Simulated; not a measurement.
# A two-dimensional sheet of SnPb of the honeycomb type: a line through a two-coordinate scan

One line of a two-coordinate grid on a two-dimensional sheet of SnPb of the honeycomb type (2 atoms in the cell): lattice constant a of the sheet (both vectors scaled alike) is varied, at buckling: height of Sn1 above Pb2 = 0.000 Å.

Method: DFT PBE+D3(BJ), scalar-relativistic, plane waves, PAW.

30 further runs of the same task are left out: 1 that didn't finish, 29 set aside as unsound or not needed.

### 1 The structure to begin with

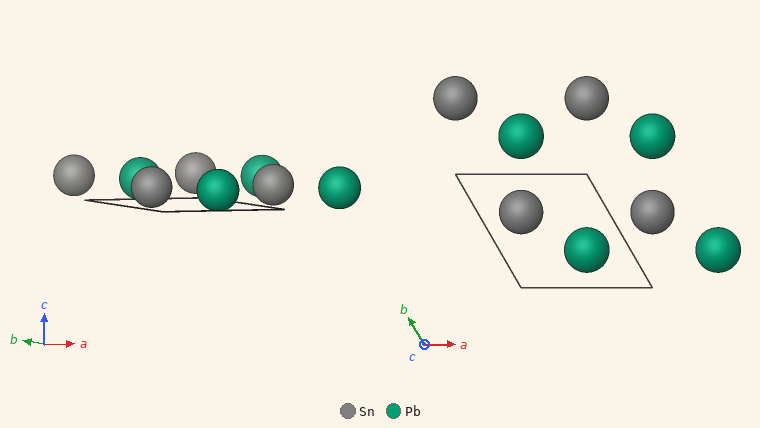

The starting structure, seen from the side (left, normal up) and from above (right) (tin grey, lead teal; 2×2 surface cells, with atoms on the cell's edges repeated; the outline under the slab is one cell, and the vacuum is left out).

As a file:

```cif
data_structure
_symmetry_space_group_name_H-M 'P-6m2'
_symmetry_Int_Tables_number 187
_cell_length_a 4.5360
_cell_length_b 4.5360
_cell_length_c 28.0000
_cell_angle_alpha 90.000
_cell_angle_beta 90.000
_cell_angle_gamma 120.000
_cell_volume 498.92
loop_
_atom_site_label
_atom_site_type_symbol
_atom_site_symmetry_multiplicity
_atom_site_Wyckoff_symbol
_atom_site_fract_x
_atom_site_fract_y
_atom_site_fract_z
_atom_site_occupancy
Sn1 Sn 1 d 0.33333 0.66667 0.50000 1
Pb1 Pb 1 f 0.66667 0.33333 0.50000 1
```

This is the geometry of the first run shown, built on a cell relaxed beforehand with the same method.

### 2 What is varied

Atoms count from 1 in the order of the input.

The lattice constant and the buckling of a sheet are varied, nothing relaxed.

First coordinate, lattice constant a of the sheet (both vectors scaled alike): 8 values from 4.536 to 4.965 Å. Second coordinate, buckling: height of Sn1 above Pb2: 8 values from 0.000 to 1.361 Å.

Nothing else is relaxed. Points are written as (first, second).

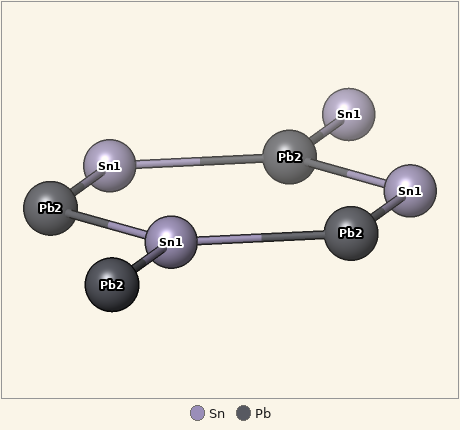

The geometry at (4.536 Å, 0.000 Å).

### 3 The run at (4.536 Å, 0.000 Å)

Along c the cell is not periodic, so the sheet has no images above or below.

Input file input.yaml:

```yaml
crystal:
  lattice:
    - [4.536, 0.0, 0.0]
    - [-2.268, 3.9282912316, 0.0]
    - [0.0, 0.0, 28.0]
  atoms:
    - { symbol: Sn, position: [0.3333333333, 0.6666666667, 0.5] }
    - { symbol: Pb, position: [0.6666666667, 0.3333333333, 0.5] }
  periodic: [true, true, false]
basis:
  ecutwfc: 420
kpoints:
  mp_grid: { grid: [12, 12, 1] }
hamiltonian:
  xc: pbe
  dispersion: d3bj
scf:
  occupations: { method: gaussian, width: 0.1 }
output:
  forces: true
  stress: true
  eigenvalues: true
```

Started as:

```sh
$ dft run input.yaml --threads 1 --pin off --max-ram 3072MiB --backend cpu --events-out ev --progress --plain --runs-dir out
```

Output:

```text
Warning: RAYON_NUM_THREADS=1 ignored (pool sized by the plan → 1); use --threads N
Engine: dft, x86_64-unknown-linux-gnu
Pseudopotentials: kind: paw
Pseudopotential: Sn, paw, valence charge 14, recommended cutoff 420 eV (normal), Sn.paw
Pseudopotential: Pb, paw, valence charge 14, recommended cutoff 420 eV (normal), Pb.paw
Functional definition: PBE
  parameter kappa = 0.804
  parameter beta = 0.06672455060314922
  exchange = pbe_x(kappa = kappa, mu = beta*pi^2/3)
  correlation = pbe_c(beta = beta)
Crystal: 2 atoms, lattice volume = 498.924 Å³
Basis set: ecut = 420 eV, 9759 PW (Γ), exchange–correlation on 64×64×384 points (8 copies of the dense FFT grid, shifted against one another)
Bands: 18, of which v1, the nominal top of the filled ones, is band 14 counted from 1 (13 counted from 0)
Symmetry: 12 space group operations
Space group: P-6m2 (ITA 187), of the structure as read, at distance tolerance 7.9e-5 Å
k-points: 19 of 144 (time reversal used)
Non-local potential: Sn, projectors of the file, l = 0: 2, l = 1: 2, l = 2: 2, l = 3: 2
Non-local potential: Pb, projectors of the file, l = 0: 2, l = 1: 2, l = 2: 2, l = 3: 2
PAW form: soft (Blöchl's): semilocal exchange-correlation on the pseudo side does not see the compensation charge
PAW one-centre angular grid: Sn, 590 points (default); XC on 64 Gauss nodes
PAW one-centre angular grid: Pb, 590 points (default); XC on 64 Gauss nodes
Initial density: superposition of atomic densities (neutral atoms: chi_scale 0, normalization atom), corrected by the library's trained network
Initial wavefunctions: pseudopotential atomic-orbital guess
Functional: x = pbe(κ = 0.804, μ = 0.2195149727645171), c = pbe(β = 0.06672455060314922)
SCF iter   1: F=—  HF=-17928.981044 eV  |F-HF|=—  |Δ(HF+E_count)|=         —  Δρ=1.45e-3  dr2=2.69e-2  ethr=1.77e-3  ⟨swp⟩=12.5  Hψ=3078  notcnv=0
preconditioner: auto → LDOS  [insulator: Δε(μ)=0.267 eV  Ē_g=7.992 eV  σ=0.100 eV  W_gap=0.83  n_scr=44 (ndim 8)  ℏωp=4.7 eV  f_vac=0.814  D(μ)=0.32/eV (n_scr^D=2)  ε∞_Penn≈1.3  β→1.0]
SCF iter   2: F=—  HF=-17928.974951 eV  |F-HF|=—  |Δ(HF+E_count)|=   6.09e-3  Δρ=5.73e-4  dr2=4.27e-3  ethr=9.60e-5  ⟨swp⟩=4.1  Hψ=967  notcnv=0
SCF iter   3: F=—  HF=-17928.973402 eV  |F-HF|=—  |Δ(HF+E_count)|=   1.55e-3  Δρ=1.52e-4  dr2=1.31e-4  ethr=1.52e-5  ⟨swp⟩=3.4  Hψ=794  notcnv=0
SCF iter   4: F=—  HF=-17928.973364 eV  |F-HF|=—  |Δ(HF+E_count)|=   3.75e-5  Δρ=3.49e-5  dr2=4.50e-6  ethr=4.68e-7  ⟨swp⟩=3.2  Hψ=788  notcnv=0
SCF iter   5: F=—  HF=-17928.973442 eV  |F-HF|=—  |Δ(HF+E_count)|=   7.73e-5  Δρ=5.27e-6  dr2=1.41e-7  ethr=1.61e-8  ⟨swp⟩=3.3  Hψ=775  notcnv=0
SCF iter   6: F=-17928.973442 eV  HF=-17928.973442 eV  |F-HF|=3.41e-8  |Δ(HF+E_count)|=   4.99e-7  Δρ=8.12e-7  dr2=3.67e-9  ethr=3.57e-10  ⟨swp⟩=18.5  Hψ=2665  notcnv=0
SCF 1 converged in 6 iterations: F = -17928.973442 eV  dr2 = 3.67e-9
SCF converged after 6 iterations
Free energy (F): -17928.973442 eV
Harris-Foulkes:  -17928.973442 eV  (|F-HF|=3.41e-8)
Internal energy: -17928.970306 eV  (E = F + TS)
E sigma→0 (E₀):  -17928.971874 eV
Entropy (-TS):   -0.003136 eV (-1.568 meV/atom)
Fermi energy:    -4.385201 eV
--- Per-component energies (eV) ---
  E_band       = -553.940654
  E_kinetic    = 481.858878
  E_local      = -27433.873814  (includes V_loc(G=0)·N_el)
  E_nonlocal   = 318.135037
  E_hartree    = 13503.432350
  E_xc         = -602.389485
  E_vxc        = -227.670316  (∫ρ·V_xc dr)
  E_paw        = -14547.403208  (= ΣΔE_a)
  E_vpaw       = -699.252131  (= ΣTr[D̂ρ^β])
  E_aug_tail   = 0.000048  (compensation charges beyond the density's cutoff)
  E_ewald      = 10351.620404
  E_disp       = -0.350515  (pairwise vdW)
  E_smearing   = -0.003136  (= −TS)
  E_closure    = 0.000000  (closes the sum)
  Σ components = -17928.973442   (vs F -17928.973442, Δ=0.00e0)
--- Forces (eV/Å), atoms counted from 1 ---
  atom   1  Sn     0.00000000    -0.00000000     0.00000000
  atom   2  Pb     0.00000000     0.00000000     0.00000000
  max |Σ_I F_I| component: 0.00e0 eV/Å
--- 2D stress c σ (N/m, compression-positive) ---
        5.837132       0.000000       0.000000
        0.000000       5.837132       0.000000
        0.000000       0.000000       0.000000
  P = ½ c Tr σ = 5.8371 N/m
--- Band table (eV; the first three rows and the last of 19) ---
  k-point 0: bands = ["-26.2963", "-26.2963", "-26.1805", "-26.1281", "-26.1281", "-21.8882", "-21.8882", "-21.6919", "-21.6101", "-21.6101", "-15.6020", "-6.7213", "-6.0453", "-5.1753", "-5.1753", "-1.2573", "-0.8974", "-0.8974"]
  k-point 1: bands = ["-26.3002", "-26.2984", "-26.1789", "-26.1284", "-26.1280", "-21.8856", "-21.8803", "-21.6882", "-21.6117", "-21.6098", "-15.5389", "-6.9974", "-6.6501", "-5.3439", "-4.3409", "-1.2451 (-1.2451°)", "-0.9095", "-0.6096"]
  k-point 2: bands = ["-26.3107", "-26.3043", "-26.1749", "-26.1291", "-26.1275", "-21.8792", "-21.8588", "-21.6774", "-21.6162", "-21.6090", "-15.3507", "-8.2639", "-6.4396", "-5.7339", "-3.6094", "-1.0758 (-1.0758°)", "-0.6390", "-0.2786"]
  k-point 18: bands = ["-26.3643", "-26.3246", "-26.1597", "-26.1351", "-26.1230", "-21.8839", "-21.7108", "-21.6364", "-21.6338", "-21.6064", "-13.5534", "-12.0812", "-8.2916", "-4.0447", "-3.9482", "-0.0808", "0.1032", "0.7114"]
  ° read free of the cell's end (the report's vacuum.weakly_bound_levels)
```

Wall time 39 s (1 thread of Intel Xeon Platinum 8488C (Sapphire Rapids), shared host); peak memory 0.71 GiB.

Read from this run: work function 4.39 eV.

### 4 Point (4.597 Å, 0.000 Å)

input.yaml, as its differences from that of step 3:

```diff
@@ -2,4 +2,4 @@
   lattice:
-    - [4.536, 0.0, 0.0]
-    - [-2.268, 3.9282912316, 0.0]
+    - [4.597, 0.0, 0.0]
+    - [-2.2985, 3.9811187812, 0.0]
     - [0.0, 0.0, 28.0]
```

Started as:

```sh
$ dft run input.yaml --threads 1 --pin off --max-ram 3072MiB --backend cpu --events-out ev --progress --plain --runs-dir out
```

Output:

```text
[... 31 lines left out ...]
SCF 1 converged in 6 iterations: F = -17929.130669 eV  dr2 = 1.42e-8
SCF converged after 6 iterations
Free energy (F): -17929.130669 eV
Harris-Foulkes:  -17929.130669 eV  (|F-HF|=4.22e-8)
Internal energy: -17929.124727 eV  (E = F + TS)
E sigma→0 (E₀):  -17929.127698 eV
Entropy (-TS):   -0.005942 eV (-2.971 meV/atom)
Fermi energy:    -4.427104 eV
--- Per-component energies (eV) ---
  E_band       = -551.872446
  E_kinetic    = 480.760265
  E_local      = -26795.757992  (includes V_loc(G=0)·N_el)
  E_nonlocal   = 317.987404
  E_hartree    = 13185.363121
  E_xc         = -602.128234
  E_vxc        = -227.264135  (∫ρ·V_xc dr)
  E_paw        = -14546.839496  (= ΣΔE_a)
  E_vpaw       = -698.336207  (= ΣTr[D̂ρ^β])
  E_aug_tail   = 0.000048  (compensation charges beyond the density's cutoff)
  E_ewald      = 10031.830733
  E_disp       = -0.340575  (pairwise vdW)
  E_smearing   = -0.005942  (= −TS)
  E_closure    = -0.000000  (closes the sum)
  Σ components = -17929.130669   (vs F -17929.130669, Δ=0.00e0)
--- Forces (eV/Å), atoms counted from 1 ---
  atom   1  Sn    -0.00000000     0.00000000    -0.00000000
  atom   2  Pb     0.00000000    -0.00000000     0.00000000
  max |Σ_I F_I| component: 7.40e-17 eV/Å
--- 2D stress c σ (N/m, compression-positive) ---
        4.647021       0.000000       0.000000
        0.000000       4.647021       0.000000
        0.000000       0.000000       0.000000
  P = ½ c Tr σ = 4.6470 N/m
--- Band table (eV; the first three rows and the last of 19) ---
  k-point 0: bands = ["-26.2171", "-26.2171", "-26.1156", "-26.0704", "-26.0704", "-21.7903", "-21.7903", "-21.6234", "-21.5487", "-21.5487", "-15.4069", "-6.5968", "-6.3155", "-5.1982", "-5.1982", "-1.2390", "-0.9818", "-0.9818"]
  k-point 1: bands = ["-26.2203", "-26.2188", "-26.1143", "-26.0706", "-26.0703", "-21.7882", "-21.7836", "-21.6202", "-21.5501", "-21.5485", "-15.3460", "-7.1424", "-6.5285", "-5.3560", "-4.4768", "-1.2517 (-1.2517°)", "-0.9642", "-0.7066"]
  k-point 2: bands = ["-26.2289", "-26.2235", "-26.1110", "-26.0712", "-26.0700", "-21.7832", "-21.7655", "-21.6109", "-21.5539", "-21.5480", "-15.1643", "-8.3347", "-6.3263", "-5.7228", "-3.7604", "-1.1030 (-1.1030°)", "-0.7085", "-0.3973"]
  k-point 18: bands = ["-26.2721", "-26.2404", "-26.0983", "-26.0760", "-26.0664", "-21.7879", "-21.6418", "-21.5736", "-21.5707", "-21.5461", "-13.4509", "-11.9914", "-8.1401", "-4.0293", "-3.9270", "-0.2858", "0.1060", "0.4938"]
  ° read free of the cell's end (the report's vacuum.weakly_bound_levels)
```

Run time: 42 s. Hardware: 1 thread of Intel Xeon Platinum 8488C (Sapphire Rapids), shared host; peak memory 0.7 GiB.

From the log: work function 4.43 eV.

### 5 Grid point (4.658 Å, 0.000 Å)

input.yaml, as its differences from that of step 4:

```diff
@@ -2,4 +2,4 @@
   lattice:
-    - [4.597, 0.0, 0.0]
-    - [-2.2985, 3.9811187812, 0.0]
+    - [4.658, 0.0, 0.0]
+    - [-2.329, 4.0339463308, 0.0]
     - [0.0, 0.0, 28.0]
```

Started as:

```sh
$ dft run input.yaml --threads 1 --pin off --max-ram 3072MiB --backend cpu --events-out ev --progress --plain --runs-dir out
```

Output:

```text
Warning: RAYON_NUM_THREADS=1 ignored (pool sized by the plan → 1); use --threads N
[... 9 set-up lines as earlier in the session ...]
Crystal: 2 atoms, lattice volume = 526.123 Å³
Basis set: ecut = 420 eV, 10311 PW (Γ), exchange–correlation on 64×64×384 points (8 copies of the dense FFT grid, shifted against one another)
Bands: 18, of which v1, the nominal top of the filled ones, is band 14 counted from 1 (13 counted from 0)
[... 1 set-up line as earlier in the session ...]
Space group: P-6m2 (ITA 187), of the structure as read, at distance tolerance 8.1e-5 Å
k-points: 19 of 144 (time reversal used)
[... 8 set-up lines as earlier in the session ...]
SCF iter   1: F=—  HF=-17929.261133 eV  |F-HF|=—  |Δ(HF+E_count)|=         —  Δρ=1.34e-3  dr2=2.44e-2  ethr=1.77e-3  ⟨swp⟩=12.3  Hψ=2928  notcnv=0
preconditioner: auto → LDOS  [insulator: Δε(μ)=0.420 eV  Ē_g=7.710 eV  σ=0.100 eV  W_gap=0.63  n_scr=44 (ndim 8)  ℏωp=4.6 eV  f_vac=0.814  D(μ)=1.10/eV (n_scr^D=4)  ε∞_Penn≈1.3  β→1.0]
SCF iter   2: F=—  HF=-17929.254046 eV  |F-HF|=—  |Δ(HF+E_count)|=   7.09e-3  Δρ=4.44e-4  dr2=9.19e-4  ethr=8.72e-5  ⟨swp⟩=3.6  Hψ=882  notcnv=0
SCF iter   3: F=—  HF=-17929.254886 eV  |F-HF|=—  |Δ(HF+E_count)|=   8.40e-4  Δρ=1.16e-4  dr2=1.47e-4  ethr=3.28e-6  ⟨swp⟩=3.2  Hψ=779  notcnv=0
SCF iter   4: F=—  HF=-17929.254924 eV  |F-HF|=—  |Δ(HF+E_count)|=   3.86e-5  Δρ=9.10e-5  dr2=5.93e-5  ethr=5.24e-7  ⟨swp⟩=2.8  Hψ=666  notcnv=0
SCF iter   5: F=—  HF=-17929.254968 eV  |F-HF|=—  |Δ(HF+E_count)|=   4.37e-5  Δρ=1.37e-5  dr2=1.80e-6  ethr=2.12e-7  ⟨swp⟩=3.3  Hψ=783  notcnv=0
SCF iter   6: F=—  HF=-17929.254968 eV  |F-HF|=—  |Δ(HF+E_count)|=   1.26e-7  Δρ=4.14e-6  dr2=1.28e-7  ethr=6.44e-9  ⟨swp⟩=3.3  Hψ=735  notcnv=0
SCF iter   7: F=-17929.254968 eV  HF=-17929.254968 eV  |F-HF|=2.22e-8  |Δ(HF+E_count)|=   1.21e-8  Δρ=8.27e-7  dr2=3.72e-9  ethr=3.57e-10  ⟨swp⟩=15.7  Hψ=2436  notcnv=0
SCF 1 converged in 7 iterations: F = -17929.254968 eV  dr2 = 3.72e-9
SCF converged after 7 iterations
Free energy (F): -17929.254968 eV
Harris-Foulkes:  -17929.254968 eV  (|F-HF|=2.22e-8)
Internal energy: -17929.250203 eV  (E = F + TS)
E sigma→0 (E₀):  -17929.252585 eV
Entropy (-TS):   -0.004766 eV (-2.383 meV/atom)
Fermi energy:    -4.430646 eV
--- Per-component energies (eV) ---
  E_band       = -550.834739
  E_kinetic    = 479.644727
  E_local      = -26182.784343  (includes V_loc(G=0)·N_el)
  E_nonlocal   = 317.876999
  E_hartree    = 12879.437960
  E_xc         = -601.789451
  E_vxc        = -226.771491  (∫ρ·V_xc dr)
  E_paw        = -14546.437724  (= ΣΔE_a)
  E_vpaw       = -697.679685  (= ΣTr[D̂ρ^β])
  E_aug_tail   = 0.000049  (compensation charges beyond the density's cutoff)
  E_ewald      = 9725.132338
  E_disp       = -0.330757  (pairwise vdW)
  E_smearing   = -0.004766  (= −TS)
  E_closure    = 0.000000  (closes the sum)
  Σ components = -17929.254968   (vs F -17929.254968, Δ=0.00e0)
--- Forces (eV/Å), atoms counted from 1 ---
  atom   1  Sn     0.00000000    -0.00000000     0.00000000
  atom   2  Pb     0.00000000     0.00000000     0.00000000
  max |Σ_I F_I| component: 0.00e0 eV/Å
--- 2D stress c σ (N/m, compression-positive) ---
        3.489989      -0.000000       0.000000
       -0.000000       3.489989       0.000000
        0.000000       0.000000       0.000000
  P = ½ c Tr σ = 3.4900 N/m
--- Band table (eV; the first three rows and the last of 19) ---
  k-point 0: bands = ["-26.1820", "-26.1820", "-26.0881", "-26.0501", "-26.0501", "-21.7379", "-21.7379", "-21.5916", "-21.5242", "-21.5242", "-15.2457", "-6.5969", "-6.4947", "-5.2432", "-5.2432", "-1.2264", "-1.0871", "-1.0871"]
  k-point 1: bands = ["-26.1846", "-26.1834", "-26.0870", "-26.0502", "-26.0500", "-21.7363", "-21.7323", "-21.5888", "-21.5254", "-21.5241", "-15.1868", "-7.3165", "-6.4291", "-5.3910", "-4.6183", "-1.2846 (-1.2846°)", "-1.0197", "-0.8239"]
  k-point 2: bands = ["-26.1916", "-26.1871", "-26.0844", "-26.0507", "-26.0497", "-21.7324", "-21.7170", "-21.5809", "-21.5285", "-21.5236", "-15.0118", "-8.4339", "-6.2348", "-5.7362", "-3.9247", "-1.1589 (-1.1589°)", "-0.7711", "-0.5305"]
  k-point 18: bands = ["-26.2264", "-26.2012", "-26.0738", "-26.0546", "-26.0469", "-21.7369", "-21.6138", "-21.5488", "-21.5424", "-21.5224", "-13.3801", "-11.9313", "-8.0217", "-4.0306", "-3.9235", "-0.5093", "0.0961", "0.2548"]
  ° read free of the cell's end (the report's vacuum.weakly_bound_levels)
```

Wall time 37 s (1 thread of Intel Xeon Platinum 8488C (Sapphire Rapids), shared host); peak memory 0.73 GiB.

This gives work function 4.43 eV.

### 6 Point (4.781 Å, 0.000 Å)

input.yaml, as its differences from that of step 5:

```diff
@@ -2,4 +2,4 @@
   lattice:
-    - [4.658, 0.0, 0.0]
-    - [-2.329, 4.0339463308, 0.0]
+    - [4.781, 0.0, 0.0]
+    - [-2.3905, 4.1404674555, 0.0]
     - [0.0, 0.0, 28.0]
```

Started as:

```sh
$ dft run input.yaml --threads 1 --pin off --max-ram 3072MiB --backend cpu --events-out ev --progress --plain --runs-dir out
```

Output:

```text
[... 31 lines left out ...]
SCF 1 converged in 6 iterations: F = -17929.407002 eV  dr2 = 8.09e-8
SCF converged after 6 iterations
Free energy (F): -17929.407002 eV
Harris-Foulkes:  -17929.407002 eV  (|F-HF|=5.26e-8)
Internal energy: -17929.401268 eV  (E = F + TS)
E sigma→0 (E₀):  -17929.404135 eV
Entropy (-TS):   -0.005734 eV (-2.867 meV/atom)
Fermi energy:    -4.424743 eV
--- Per-component energies (eV) ---
  E_band       = -550.295017
  E_kinetic    = 477.509585
  E_local      = -25019.251900  (includes V_loc(G=0)·N_el)
  E_nonlocal   = 317.700081
  E_hartree    = 12298.042174
  E_xc         = -601.071540
  E_vxc        = -225.746258  (∫ρ·V_xc dr)
  E_paw        = -14545.781882  (= ΣΔE_a)
  E_vpaw       = -696.602531  (= ΣTr[D̂ρ^β])
  E_aug_tail   = 0.000050  (compensation charges beyond the density's cutoff)
  E_ewald      = 9143.763709
  E_disp       = -0.311544  (pairwise vdW)
  E_smearing   = -0.005734  (= −TS)
  E_closure    = 0.000000  (closes the sum)
  Σ components = -17929.407002   (vs F -17929.407002, Δ=0.00e0)
--- Forces (eV/Å), atoms counted from 1 ---
  atom   1  Sn    -0.00000000    -0.00000000    -0.00000000
  atom   2  Pb     0.00000000     0.00000000     0.00000000
  max |Σ_I F_I| component: 1.30e-16 eV/Å
--- 2D stress c σ (N/m, compression-positive) ---
        1.497090      -0.000000       0.000000
        0.000000       1.497090       0.000000
        0.000000       0.000000       0.000000
  P = ½ c Tr σ = 1.4971 N/m
--- Band table (eV; the first three rows and the last of 19) ---
  k-point 0: bands = ["-26.1793", "-26.1793", "-26.0886", "-26.0639", "-26.0639", "-21.7056", "-21.7056", "-21.5838", "-21.5309", "-21.5309", "-14.9780", "-7.1568", "-6.3262", "-5.3548", "-5.3548", "-1.3194", "-1.3194", "-1.2098"]
  k-point 1: bands = ["-26.1810", "-26.1801", "-26.0879", "-26.0640", "-26.0638", "-21.7046", "-21.7016", "-21.5818", "-21.5317", "-21.5308", "-14.9234", "-7.7048", "-6.2656", "-5.4849", "-4.8829", "-1.4331", "-1.0790", "-1.0784"]
  k-point 2: bands = ["-26.1855", "-26.1825", "-26.0861", "-26.0643", "-26.0637", "-21.7022", "-21.6908", "-21.5761", "-21.5338", "-21.5305", "-14.7614", "-8.6729", "-6.0859", "-5.7911", "-4.2511", "-1.3425 (-1.3425°)", "-0.8443", "-0.8106"]
  k-point 18: bands = ["-26.2080", "-26.1921", "-26.0788", "-26.0668", "-26.0619", "-21.7059", "-21.6193", "-21.5524", "-21.5434", "-21.5300", "-13.2875", "-11.8539", "-7.8354", "-4.0549", "-3.9408", "-0.9697", "-0.2410", "0.0594"]
  ° read free of the cell's end (the report's vacuum.weakly_bound_levels)
```

It took 39 s on 1 thread of Intel Xeon Platinum 8488C (Sapphire Rapids), shared host; peak memory 0.72 GiB.

This gives work function 4.42 eV.

(Part 1 of 2 ends here.)
